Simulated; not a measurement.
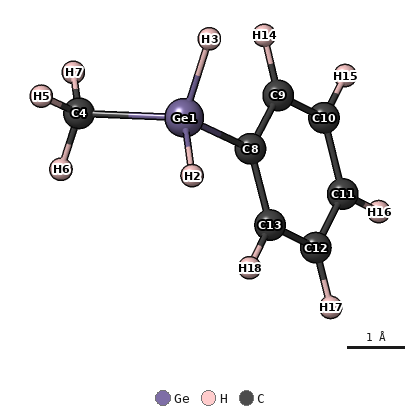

The structure (ball-and-stick view, seen at a tilt; atoms are numbered from 1 in the order of the input). Sticks mark near contacts. Bond lengths as drawn: C–C 1.39 to 1.40 Å, C–Ge 1.95 Å, C–H 1.09 to 1.10 Å and Ge–H 1.54 Å.

# Two runs on C$_{7}$H$_{10}$Ge

System: C$_{7}$H$_{10}$Ge, multiplicity 3.
Method of the first run: UKS PBE-D4/def2-TZVP.

The geometry comes from this level: PBE0-D4/def2-SVP. Text and figures count atoms from 1; the logs count them from 0 in places.

**Input, the first run**
```yaml
crystal:
  periodic: [false, false, false]
  atoms:
    - {symbol: Ge, position_ang: [1.159967, 1.415343, 0.825219]}
    - {symbol: H, position_ang: [1.160592, 1.409507, 2.368914]}
    - {symbol: H, position_ang: [2.616923, 1.429141, 0.314513]}
    - {symbol: C, position_ang: [0.216069, 2.993997, 0.165607]}
    - {symbol: H, position_ang: [0.701485, 3.915623, 0.518844]}
    - {symbol: H, position_ang: [-0.825587, 2.985596, 0.518442]}
    - {symbol: H, position_ang: [0.210383, 2.998129, -0.934279]}
    - {symbol: C, position_ang: [0.285658, -0.210490, 0.199158]}
    - {symbol: C, position_ang: [0.580594, -0.742684, -1.063641]}
    - {symbol: C, position_ang: [-0.068949, -1.885514, -1.528324]}
    - {symbol: C, position_ang: [-1.024230, -2.516595, -0.732566]}
    - {symbol: C, position_ang: [-1.325017, -2.002933, 0.528070]}
    - {symbol: C, position_ang: [-0.673263, -0.859499, 0.988827]}
    - {symbol: H, position_ang: [1.331592, -0.261001, -1.697791]}
    - {symbol: H, position_ang: [0.172858, -2.287388, -2.515825]}
    - {symbol: H, position_ang: [-1.532690, -3.414110, -1.094148]}
    - {symbol: H, position_ang: [-2.070608, -2.497164, 1.156525]}
    - {symbol: H, position_ang: [-0.915775, -0.469967, 1.982443]}
basis:
  gaussian: {orbitals: def2-TZVP, initial_orbitals: start.molden}
magnetization: {spin_polarized: true, initial_magnetization: 2}
hamiltonian: {xc: pbe, dispersion: d4}
scf: {omitted_lower_state_checks: [starts]}
output: {orbitals: {seedname: orbitals}}
```

Command:
```bash
dft run in.yaml --threads 2 --pin off --events-out ev --progress --plain --max-ram 32768MiB --backend cuda --devices 0, --max-vram 18GiB
```

Hardware: 2 CPU threads, shared host.

**Output (the first run)**
```
Functional definition: PBE
  parameter kappa = 0.804
  parameter beta = 0.06672455060314922
  exchange = pbe_x(kappa = kappa, mu = beta*pi^2/3)
  correlation = pbe_c(beta = beta)
these checks for a lower state are left out or cut short: starts
2058 factors; their error is unknown
mean field evaluation 1: about -63919.9582 eV, gradient 9.1e0 eV
mean field evaluation 2: about -63920.1670 eV, gradient 2.9e-1 eV
mean field evaluation 4: about -63920.0925 eV, gradient 5.3e-2 eV
mean field evaluation 8: about -63920.0929 eV, gradient 2.9e-4 eV
mean field evaluation 16: about -63920.0929 eV, gradient 3.5e-6 eV
mean field -63920.09290844 eV, -2349.0200877900 hartree, gradient 3.5e-6 eV, S^2 2.021578; 0 other end points of the search recorded, 0 dependent functions left out
reference -63920.09296375 eV, -2349.0200898228 hartree; 43, 41 occupied and 282, 284 virtual orbitals, 2058 factors
Total energy: -63920.59775967 eV, -2349.0386407305 hartree
Checks for a lower state left out: starts
```

For the second run the input was changed thus:
```diff
-magnetization: {spin_polarized: true, initial_magnetization: 2}
```

Predict how the results change.

With the same method and basis, the second run lies 97.7 kcal/mol lower. The HOMO goes from −2.08 to −6.26 eV. The LUMO goes from −5.63 to −1.39 eV. Where the LUMO lies below the HOMO, the two belong to different spins, or the levels aren't filled from the bottom.

**Output (the second run)**
```
Functional definition: PBE
  parameter kappa = 0.804
  parameter beta = 0.06672455060314922
  exchange = pbe_x(kappa = kappa, mu = beta*pi^2/3)
  correlation = pbe_c(beta = beta)
these checks for a lower state are left out or cut short: starts
2058 factors; their error is unknown
mean field evaluation 1: about -63924.2410 eV, gradient 1.3e1 eV
mean field evaluation 2: about -63924.4089 eV, gradient 1.7e-1 eV
mean field evaluation 4: about -63924.3317 eV, gradient 8.2e-4 eV
mean field -63924.33167999 eV, -2349.1758597715 hartree, gradient 1.1e-5 eV, S^2 0.000000; 0 other end points of the search recorded, 0 dependent functions left out
reference -63924.33173512 eV, -2349.1758617975 hartree; 42, 42 occupied and 283, 283 virtual orbitals, 2058 factors
Total energy: -63924.83653104 eV, -2349.1944127052 hartree
Checks for a lower state left out: starts
```

**The two runs side by side**

```csv
quantity,the first run,the second run
outcome,converged,converged
total energy (hartree),−2349.038641,−2349.194413
HOMO (eV),−2.08,−6.26
LUMO (eV),−5.63,−1.39
⟨S²⟩,2.022,–
basis functions,325,325
wall time (shared host),9.6 s,13 s
```

Hardware for the timed runs behind this: one NVIDIA H100 GPU, with 2 threads of AMD EPYC 7R13. The machines and some GPUs were shared with other jobs. The program was a development build.
